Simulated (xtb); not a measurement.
# A workflow on Si2H4OF2 (SMILES O[SiH](F)[SiH2]F), part 2 of 2

xtb 6.7.1 later snapshot. Earlier steps stand in the parts before.

**4. BSi2PNH9OF2: a geometry optimisation at GFN2-xTB (run 3)**

Input file struc.xyz:

```xyz
17

O      0.83448000     1.77183000    -0.48312000
Si     0.95958000     0.14293000    -0.45122000
F      0.97688000    -0.45457000    -1.93662000
Si    -0.90382000    -0.76727000     0.67018000
F     -2.14372000     0.20773000     0.33568000
H     -0.02402000     2.16003000    -0.66322000
H      2.27478000    -0.15877000     0.15568000
H     -1.26282000    -2.13877000     0.22848000
H     -0.71132000    -0.76317000     2.14418000
N     -4.64247000     0.41138000    -1.25814000
B     -5.23520000     1.43041000    -1.97310000
P     -4.57048000     1.90561000    -3.70003000
H     -3.83402000    -0.09820000    -1.57919000
H     -4.98298000     0.07585000    -0.37219000
H     -6.19109000     1.95551000    -1.54571000
H     -3.22276000     1.71924000    -3.43909000
H     -4.50944000     3.26977000    -3.48020000
```

Command:

```console
$ xtb struc.xyz --gfn 2 --chrg 0 -o tight > xtb.out
```

Output:

```text
* xtb version 6.7.1
   ID    Z sym.   atoms
    1    8 O      1
    2   14 Si     2, 4
    3    9 F      3, 5
    4    1 H      6-9, 13-17
    5    7 N      10
    6    5 B      11
    7   15 P      12

           -------------------------------------------------
          |                Calculation Setup                |
           -------------------------------------------------

          program call               : xtb struc.xyz --gfn 2 --chrg 0 -o tight
          coordinate file            : struc.xyz
          omp threads                :                     1

molecular fragmentation (1/2 indicates fragments):
11111111122222222
# atoms in fragment 1/2:     9     8
 fragment masses (1/2) :      114.20       60.83
CMA distance (Bohr)    :  10.246
constraining FC (au)   :  0.0500

           -------------------------------------------------
          |                 G F N 2 - x T B                 |
           -------------------------------------------------

      * Hamiltonian:
        H0-scaling (s, p, d)           1.850000    2.230000    2.230000
        zeta-weighting                 0.500000
      * Dispersion:
        s8                             2.700000
        a1                             0.520000
        a2                             5.000000
        s9                             5.000000
      * Repulsion:
        kExp                           1.500000    1.000000
        rExp                           1.000000
      * Coulomb:
        alpha                          2.000000
        third order                    shell-resolved
        anisotropic                    true
        a3                             3.000000
        a5                             4.000000
        cn-shift                       1.200000
        cn-exp                         4.000000
        max-rad                        5.000000

          ...................................................
          :                      SETUP                      :
          :.................................................:
          :  # basis functions                  59          :
          :  # atomic orbitals                  56          :
          :  # shells                           28          :
          :  # electrons                        50          :
          :  max. iterations                   250          :
          :  Hamiltonian                  GFN2-xTB          :
          :  restarted?                      false          :
          :  GBSA solvation                  false          :
          :  PC potential                    false          :
          :  electronic temp.          300.0000000     K    :
          :  accuracy                    1.0000000          :
          :  -> integral cutoff          0.2500000E+02      :
          :  -> integral neglect         0.1000000E-07      :
          :  -> SCF convergence          0.1000000E-05 Eh   :
          :  -> wf. convergence          0.1000000E-03 e    :
          :  Broyden damping             0.4000000          :
          :  net charge                          0          :
          :  unpaired electrons                  0          :
          ...................................................

 iter      E             dE          RMSdq      gap      omega  full diag
   1    -28.4460396 -0.284460E+02  0.716E+00    3.78       0.0  T
   2    -28.5953453 -0.149306E+00  0.434E+00    3.75       1.0  T
   3    -28.5971244 -0.177918E-02  0.234E+00    4.13       1.0  T
[... 10 lines of this table left out ...]
  14    -28.6186842  0.434515E-09  0.249E-04    3.96      97.4  T

   *** convergence criteria satisfied after 14 iterations ***

         #    Occupation            Energy/Eh            Energy/eV
      -------------------------------------------------------------
         1        2.0000           -0.8789249             -23.9168
       ...           ...                  ...                  ...
        19        2.0000           -0.4556639             -12.3992
        20        2.0000           -0.4454484             -12.1213
        21        2.0000           -0.4368452             -11.8872
[... 8 lines of this table left out ...]
        30                         -0.1707664              -4.6468
       ...                                ...                  ...
        56                          0.9835118              26.7627
      -------------------------------------------------------------
                  HL-Gap            0.1454658 Eh            3.9583 eV
             Fermi-level           -0.2889301 Eh           -7.8622 eV

 SCC (total)                   0 d,  0 h,  0 min,  0.012 sec
 SCC setup                      ...        0 min,  0.000 sec (  0.665%)
 Dispersion                     ...        0 min,  0.000 sec (  0.494%)
 classical contributions        ...        0 min,  0.000 sec (  0.094%)
 integral evaluation            ...        0 min,  0.001 sec ( 12.411%)
 iterations                     ...        0 min,  0.007 sec ( 60.637%)
 molecular gradient             ...        0 min,  0.003 sec ( 24.976%)
 printout                       ...        0 min,  0.000 sec (  0.626%)

[... 36 lines left out ...]
          :   energy convergence         0.1000000E-05 Eh   :
[... 44 lines left out ...]
 * total energy  :   -28.4383582 Eh     change       -0.2610627E-02 Eh
[... 50 lines left out ...]
 * total energy  :   -28.4408959 Eh     change       -0.2861631E-03 Eh
[... 52 lines left out ...]
 * total energy  :   -28.4411673 Eh     change       -0.6021751E-04 Eh
[... 52 lines left out ...]
 * total energy  :   -28.4414034 Eh     change       -0.6801486E-04 Eh
[... 50 lines left out ...]
 * total energy  :   -28.4415870 Eh     change       -0.1083022E-03 Eh
[... 50 lines left out ...]
 * total energy  :   -28.4418575 Eh     change       -0.6369929E-04 Eh
[... 50 lines left out ...]
 * total energy  :   -28.4422665 Eh     change       -0.1640326E-03 Eh
[... 63 lines left out ...]
 * total energy  :   -28.4426805 Eh     change       -0.9709942E-04 Eh
[... 52 lines left out ...]
 * total energy  :   -28.4430855 Eh     change       -0.1655183E-03 Eh
[... 50 lines left out ...]
 * total energy  :   -28.4442732 Eh     change       -0.5407728E-03 Eh
[... 50 lines left out ...]
 * total energy  :   -28.4456930 Eh     change       -0.8497433E-03 Eh
[... 50 lines left out ...]
 * total energy  :   -28.4466385 Eh     change       -0.2785801E-03 Eh
[... 50 lines left out ...]
 * total energy  :   -28.4471499 Eh     change       -0.2014706E-03 Eh
[... 50 lines left out ...]
 * total energy  :   -28.4476215 Eh     change       -0.1658313E-03 Eh
[... 61 lines left out ...]
 * total energy  :   -28.4480515 Eh     change       -0.1259987E-03 Eh
[... 50 lines left out ...]
 * total energy  :   -28.4483812 Eh     change       -0.7576524E-04 Eh
[... 54 lines left out ...]
 * total energy  :   -28.4485054 Eh     change       -0.2810218E-04 Eh
[... 50 lines left out ...]
 * total energy  :   -28.4486458 Eh     change       -0.6559373E-04 Eh
[... 50 lines left out ...]
 * total energy  :   -28.4489033 Eh     change       -0.9310770E-04 Eh
[... 66 lines left out ...]
 * total energy  :   -28.4495026 Eh     change       -0.6912872E-04 Eh
[... 56 lines left out ...]
 * total energy  :   -28.4496555 Eh     change       -0.4362311E-04 Eh
[... 66 lines left out ...]
 * total energy  :   -28.4497076 Eh     change       -0.1236387E-04 Eh
[... 55 lines left out ...]
 * total energy  :   -28.4497208 Eh     change       -0.2734967E-05 Eh
[... 53 lines left out ...]
 * total energy  :   -28.4497262 Eh     change       -0.1829922E-05 Eh
[... 55 lines left out ...]
 * total energy  :   -28.4497351 Eh     change       -0.3674220E-05 Eh
[... 56 lines left out ...]
 * total energy  :   -28.4497531 Eh     change       -0.7674317E-05 Eh
[... 52 lines left out ...]
 * total energy  :   -28.4498047 Eh     change       -0.1945038E-04 Eh
[... 52 lines left out ...]
 * total energy  :   -28.4498504 Eh     change        0.2780128E-04 Eh
[... 52 lines left out ...]
 * total energy  :   -28.4499732 Eh     change       -0.3219282E-04 Eh
[... 54 lines left out ...]
 * total energy  :   -28.4500185 Eh     change       -0.1305996E-04 Eh
[... 65 lines left out ...]
 * total energy  :   -28.4500430 Eh     change       -0.5369082E-05 Eh
[... 53 lines left out ...]
 * total energy  :   -28.4500552 Eh     change       -0.3896971E-05 Eh
[... 53 lines left out ...]
 * total energy  :   -28.4500626 Eh     change       -0.1857320E-05 Eh
[... 53 lines left out ...]
 * total energy  :   -28.4500687 Eh     change       -0.2251369E-05 Eh
[... 50 lines left out ...]
 * total energy  :   -28.4500754 Eh     change       -0.2511951E-05 Eh
[... 51 lines left out ...]
 * total energy  :   -28.4500821 Eh     change       -0.1845713E-05 Eh
[... 38 lines left out ...]
   *** GEOMETRY OPTIMIZATION CONVERGED AFTER 112 ITERATIONS ***
[... 63 lines left out ...]
          |                Final Singlepoint                |
[... 30 lines left out ...]
   *** convergence criteria satisfied after 3 iterations ***
[... 25 lines left out ...]
         :::::::::::::::::::::::::::::::::::::::::::::::::::::
         ::                     SUMMARY                     ::
         :::::::::::::::::::::::::::::::::::::::::::::::::::::
         :: total energy             -28.450084416070 Eh    ::
         :: gradient norm              0.000086102532 Eh/a0 ::
         :: HOMO-LUMO gap              4.033278375527 eV    ::
         ::.................................................::
         :: SCC energy               -28.640371502433 Eh    ::
         :: -> isotropic ES            0.099117041645 Eh    ::
         :: -> anisotropic ES         -0.000235607234 Eh    ::
         :: -> anisotropic XC          0.003763505388 Eh    ::
         :: -> dispersion             -0.013835087998 Eh    ::
         :: repulsion energy           0.190287086363 Eh    ::
         :: add. restraining           0.000000000000 Eh    ::
         :: total charge               0.000000000000 e     ::
         :::::::::::::::::::::::::::::::::::::::::::::::::::::

           -------------------------------------------------
          |                Property Printout                |
           -------------------------------------------------

    * Orbital Energies and Occupations

         #    Occupation            Energy/Eh            Energy/eV
      -------------------------------------------------------------
         1        2.0000           -0.8719102             -23.7259
       ...           ...                  ...                  ...
        13        2.0000           -0.5176805             -14.0868
        14        2.0000           -0.5150794             -14.0160
        15        2.0000           -0.5093323             -13.8596
[... 20 lines of this table left out ...]
        36                         -0.0388914              -1.0583
       ...                                ...                  ...
        56                          1.0671737              29.0393
      -------------------------------------------------------------
                  HL-Gap            0.1482203 Eh            4.0333 eV
             Fermi-level           -0.2995355 Eh           -8.1508 eV

     #   Z          covCN         q      C6AA      α(0)
     1   8          1.575    -0.478    22.477     6.397
     2  14          3.347     0.529   111.951    21.138
     3   9          0.705    -0.318    12.539     4.181
[... 13 lines of this table left out ...]
    17   1          0.977     0.027     2.627     2.533

 Mol. C6AA /au·bohr⁶  :       4829.667804
 Mol. C8AA /au·bohr⁸  :     178515.680528
 Mol. α(0) /au        :        117.820088

Wiberg/Mayer (AO) data.
largest (>0.10) Wiberg bond orders for each atom

 ---------------------------------------------------------------------------
     #   Z sym  total        # sym  WBO       # sym  WBO       # sym  WBO
 ---------------------------------------------------------------------------
     1   8      2.202 --     2      1.241     6      0.842
     2  14      4.058 --     1      1.241     3      1.041     7      0.883
                             4      0.780
     3   9      1.125 --     2      1.041
     4  14      3.762 --     5      1.092     9      0.901     8      0.892
                             2      0.780
     5   9      1.163 --     4      1.092
     6   1      0.897 --     1      0.842
     7   1      0.994 --     2      0.883
[... 9 lines of this table left out ...]
    17   1      0.999 --    12      0.954
 ---------------------------------------------------------------------------

Topologies differ in total number of bonds
Writing topology from bond orders to xtbtopo.mol

molecular dipole:
                 x           y           z       tot (Debye)
 q only:        0.222      -0.770       0.510
   full:        0.351      -0.858       0.630       2.850
molecular quadrupole (traceless):
                xx          xy          yy          xz          yz          zz
 q only:        3.528       5.802       3.355      -0.358       3.111      -6.882
  q+dip:        3.172       8.713       5.366      -2.927       5.199      -8.538
   full:        3.156       8.277       5.362      -3.264       5.078      -8.518

           -------------------------------------------------
          |                Geometry Summary                 |
           -------------------------------------------------

      molecular mass/u    :      175.0301687
   center of mass at/Å    :       -1.9676540       0.6050917      -0.9996687
  moments of inertia/u·Å² :        0.3365866E+03   0.7658784E+03   0.9306638E+03
rotational constants/cm⁻¹ :        0.5008408E-01   0.2201085E-01   0.1811356E-01

 * 15 selected distances

     #   Z          #   Z                                           value/Å
     1   8          2  14                                         1.6093842
     2  14          3   9                                         1.6258360
     2  14          4  14                                         2.2906805 (max)
     4  14          5   9                                         1.6201810
     1   8          6   1                                         0.9604782 (min)
     2  14          7   1                                         1.4526495
     4  14          8   1                                         1.4655969
     4  14          9   1                                         1.4608465
    10   7         11   5                                         1.3788851
    11   5         12  15                                         1.9128932
    10   7         13   1                                         1.0080462
    10   7         14   1                                         1.0067947
    11   5         15   1                                         1.1723647
    12  15         16   1                                         1.3857956
    12  15         17   1                                         1.3875371

 * 10 distinct bonds (by element types)

   Z      Z             #   av. dist./Å        max./Å        min./Å
   1 H    5 B           1     1.1723647     1.1723647     1.1723647
   1 H    7 N           2     1.0074205     1.0080462     1.0067947
   5 B    7 N           1     1.3788851     1.3788851     1.3788851
[... 6 lines of this table left out ...]
   5 B   15 P           1     1.9128932     1.9128932     1.9128932

optimized geometry written to: xtbopt.xyz

           -------------------------------------------------
          | TOTAL ENERGY              -28.450084416070 Eh   |
          | GRADIENT NORM               0.000086102532 Eh/α |
          | HOMO-LUMO GAP               4.033278375527 eV   |
           -------------------------------------------------

------------------------------------------------------------------------
------------------------------------------------------------------------
 total:
 * wall-time:     0 d,  0 h,  0 min,  0.988 sec
 *  cpu-time:     0 d,  0 h,  0 min,  0.987 sec
 * ratio c/w:     1.000 speedup
 SCF:
 * wall-time:     0 d,  0 h,  0 min,  0.012 sec
 *  cpu-time:     0 d,  0 h,  0 min,  0.012 sec
 * ratio c/w:     0.999 speedup
 ANC optimizer:
 * wall-time:     0 d,  0 h,  0 min,  0.969 sec
 *  cpu-time:     0 d,  0 h,  0 min,  0.968 sec
 * ratio c/w:     1.000 speedup
```

Standard error:

```text
normal termination of xtb
```

It also wrote xtbopt.xyz:

```text
17
 energy: -28.450084416070 gnorm: 0.000086102532 xtb: 6.7.1
O           -0.98593509425856        1.98084565399988       -1.05480972977574
Si          -0.32596440124376        0.53034395673579       -0.82986437715310
F           -0.57210292051864       -0.31844625715299       -2.19453033715856
Si          -1.18877900679397       -0.77441850575464        0.84356392050436
F           -2.36547724483730        0.00949000912372        1.63467379234683
H           -1.87754685900223        2.12105661951423       -1.38327224754115
H            1.09672475473025        0.82381286205143       -0.82518743655907
H           -1.88573707746771       -1.99965028157540        0.44227795414606
H           -0.23381848971000       -1.09591796516650        1.90127877151295
N           -3.77000902124133        0.08057803699182       -1.29021704262418
B           -4.00630308327796        1.40883183560547       -1.57522732033790
P           -3.67054416358725        2.09465814699804       -3.32909960190863
H           -3.38303803255922       -0.57407746418043       -1.95190932717633
H           -4.01493696485449       -0.34923474513565       -0.41334381299364
H           -4.49943177144337        2.09469797303320       -0.76230025032327
H           -2.50998605858326        1.38893995269901       -3.60386460578509
H           -2.99553456533638        3.24803017231435       -2.95579834917722
```

Wall time 1 s (1 thread of Arm Neoverse V2, shared host).

The path in brief:

```tsv
step	energy from the first frame kept (eV)
0	0.0000
5	-0.1432
10	-0.1539
15	-0.1645
20	-0.1832
25	-0.1997
30	-0.2475
35	-0.3000
40	-0.3231
45	-0.3417
50	-0.3479
55	-0.3580
60	-0.3724
65	-0.3791
70	-0.3802
75	-0.3805
80	-0.3815
85	-0.3838
90	-0.3880
95	-0.3891
100	-0.3895
105	-0.3898
110	-0.3901
111	-0.3901
```

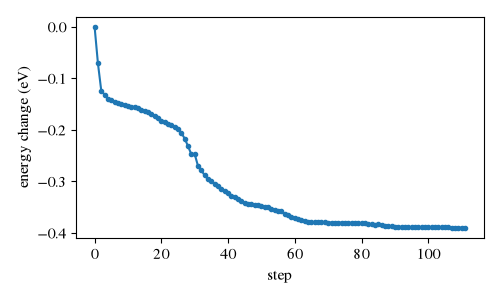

Energy along the run.

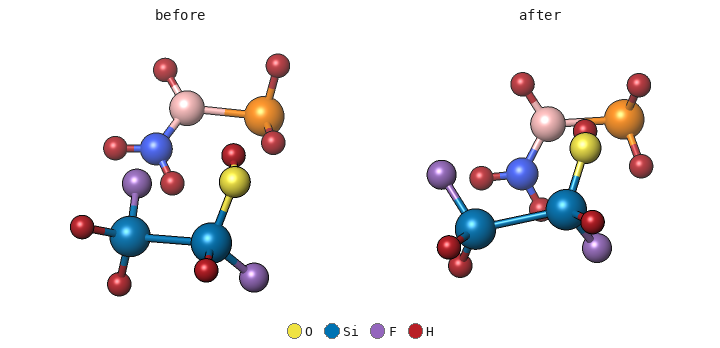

Before and after, at one scale.

After the run. Bond lengths: O1–Si2 1.609 Å, Si2–F3 1.626 Å, Si2–Si4 2.291 Å, Si4–F5 1.620 Å, N10–B11 1.379 Å, B11–P12 1.913 Å, O1–H6 0.960 Å, Si2–H7 1.453 Å, Si4–H8 1.466 Å, Si4–H9 1.461 Å, N10–H13 1.008 Å, N10–H14 1.007 Å, B11–H15 1.172 Å, P12–H16 1.386 Å, P12–H17 1.388 Å. Some angles: O1–Si2–F3 106.9°, O1–Si2–Si4 117.5°, F3–Si2–Si4 105.0°, Si2–Si4–F5 110.8°, N10–B11–P12 120.3°, O1–Si2–H7 102.7°, F3–Si2–H7 104.9°, Si4–Si2–H7 118.8°, Si2–O1–H6 124.1°, Si2–Si4–H8 117.1°.

**5. Summary of results**

The summary covers parts 1 to 2.

```
                                       quantity          value
       run 1, GFN2-xTB: total energy at the end   -19.21052 Eh
                 run 1, GFN2-xTB: dipole moment         2.19 D
                   run 1, GFN2-xTB: HOMO energy      -10.53 eV
                   run 1, GFN2-xTB: LUMO energy       -6.00 eV
                 run 1, GFN2-xTB: HOMO–LUMO gap        4.53 eV
             run 1, GFN2-xTB: dispersion energy  -13.16 kJ/mol
run 1, GFN2-xTB: mean polarisability (D4 model)     66.9 bohr³
                 BPNH5: total energy at the end    -9.23213 Eh
                           BPNH5: dipole moment         3.23 D
                             BPNH5: HOMO energy       -9.96 eV
                             BPNH5: LUMO energy       -5.61 eV
                           BPNH5: HOMO–LUMO gap        4.34 eV
                       BPNH5: dispersion energy   -8.89 kJ/mol
          BPNH5: mean polarisability (D4 model)     50.7 bohr³
           BSi2PNH9OF2: total energy at the end   -28.45008 Eh
                     BSi2PNH9OF2: dipole moment         2.85 D
                       BSi2PNH9OF2: HOMO energy      -10.17 eV
                       BSi2PNH9OF2: LUMO energy       -6.13 eV
                     BSi2PNH9OF2: HOMO–LUMO gap        4.03 eV
                 BSi2PNH9OF2: dispersion energy  -36.32 kJ/mol
    BSi2PNH9OF2: mean polarisability (D4 model)    117.8 bohr³
```

**Reading.** The optimisation (run 1, GFN2-xTB) took 118 steps and changed the energy by -0.256 eV. The optimisation (BSi2PNH9OF2) took 112 steps and changed the energy by -0.390 eV. Mulliken charges (BSi2PNH9OF2) run from -0.48 on O1 to +0.53 on Si2.
